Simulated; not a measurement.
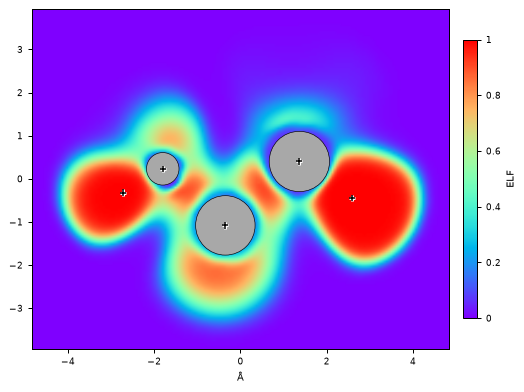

The ELF on a plane through atoms (crosses mark nuclei in the plane; grey discs cover the cores).

Computed with RKS PBE0-D4/def2-TZVPP.

Candidates:
A. C₂H₈Se₂Si (SMILES C[Se][SiH2][Se]C)
B. CH₆Cl₂GaN (SMILES [CH3][Ga-]([NH3+])([Cl])[Cl])
C. C₆H₃ClZr (SMILES C#[C][Zr]([Cl])([C]#C)[C]#C)

### Which system is this?

Candidate A: C₂H₈Se₂Si on the plane of atoms Se4, Si3 and H10, which holds Si, Se, C and H. C–Se (1.96 Å): the ELF peaks at about 0.90 between the atoms: a covalent bond. Si–Se (2.27 Å): the ELF peaks at about 0.90 between the atoms: a covalent bond.

Cost: 3 timed runs behind this (PBE0-D4/def2-TZVPP single point) took 5.5 to 7.5 s of wall time each, on 4 threads of Arm Neoverse V1 or Intel Xeon Platinum 8175M. Shared hosts; development build.
